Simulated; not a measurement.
```sh
dft run in.yaml --threads 2 --pin off --events-out ev --progress --plain --max-ram 4352MiB
```

```yaml
crystal:
  periodic: [false, false, false]
  atoms:
    - {symbol: Si, position_ang: [-1.064799, 1.134401, -0.806270]}
    - {symbol: N, position_ang: [-0.556743, -0.043761, 0.104974]}
    - {symbol: Si, position_ang: [0.779785, -0.928026, 0.670733]}
    - {symbol: H, position_ang: [-2.503085, 1.469104, -0.902957]}
    - {symbol: H, position_ang: [-0.225919, 2.026720, -1.649794]}
    - {symbol: H, position_ang: [0.858552, -0.825697, 2.153974]}
    - {symbol: H, position_ang: [2.090537, -0.468881, 0.119217]}
    - {symbol: H, position_ang: [0.621682, -2.363860, 0.310122]}
basis:
  gaussian: {orbitals: def2-TZVPP}
hamiltonian: {xc: r2scan, dispersion: d4}
```

What structure does this define?

Formula H5NSi2. Its SMILES string is `[SiH2]=N[SiH3]`. It has no ring. Among its groups: Si–H bond, Si–N bond. This geometry has Cs symmetry. Coordination: 1 Si trigonal planar; 1 N bent; 1 Si tetrahedral.

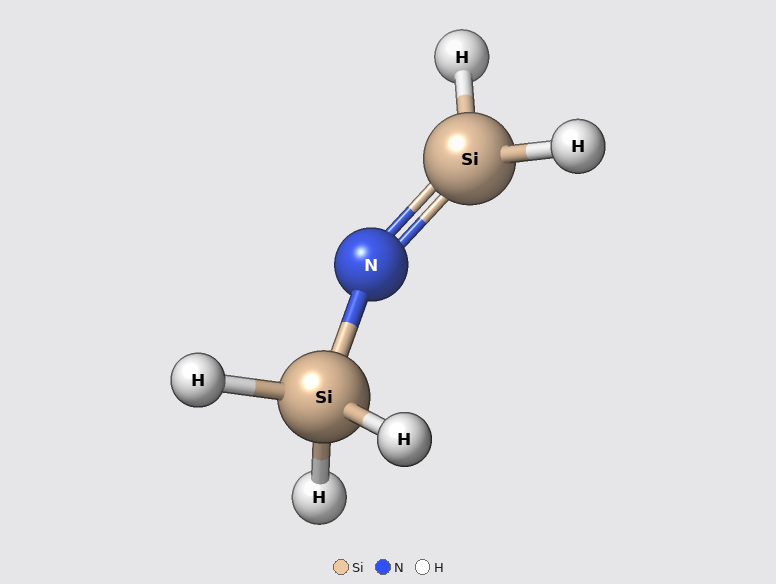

Timing: the r2SCAN-D4/def2-TZVPP run behind this (8 atoms in its input) took 3.3 s (wall time) on 2 threads of Arm Neoverse V2. The host was shared, so the time is rough. The program was a development build.
